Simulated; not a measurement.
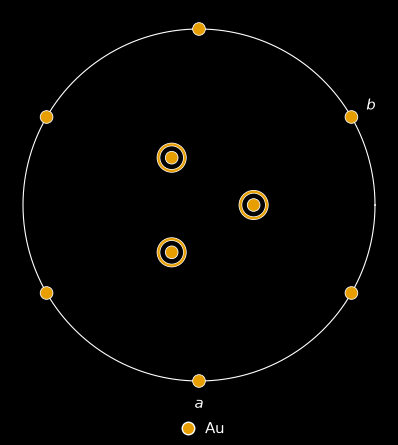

Directions from one gold atom at (1/3, 2/3, 3/4) to its bonded neighbours, in stereographic projection down c (filled: above the plane of the page or in it, open: below). Crystal: Au, the input geometry of an electronic-structure calculation (not necessarily at equilibrium); the starting structure was generated, so it need not be a known form of this composition. Symmetry computed with spglib at a tolerance of 0.002 Å; standard conventional cell.

Neighbours are counted up to 3.25 Å for Au.

```yaml
crystal:
  lattice:
    - [2.90384, 0.00000, 0.00000]
    - [-1.45192, 2.51480, 0.00000]
    - [0.00000, 0.00000, 4.88114]
  atoms:
    - { symbol: Au, position: [0.33333, 0.66667, 0.75000] }
    - { symbol: Au, position: [0.66667, 0.33333, 0.25000] }
```

> How many neighbours are there, and at what angles?

12: 6 Au at 2.90 Å, 6 Au at 2.96 Å. Angles between bonds: 59° (6×), 60° (6×), 61° (12×), 90° (12×), 111° (3×), 119° (12×), 120° (6×), 147° (6×), 180° (3×).

> What is the site's symmetry in the crystal?

Point group -6m2 (D3h), order 12: one −6 axis, three twofold axes, four mirror planes. In P6_3/mmc (No. 194) this is Wyckoff position 2d.

The run behind this (2 atoms in its input, 2 SCF iterations) took 1.7 min of wall time on 4 threads (processor not recorded). The program was a development build.
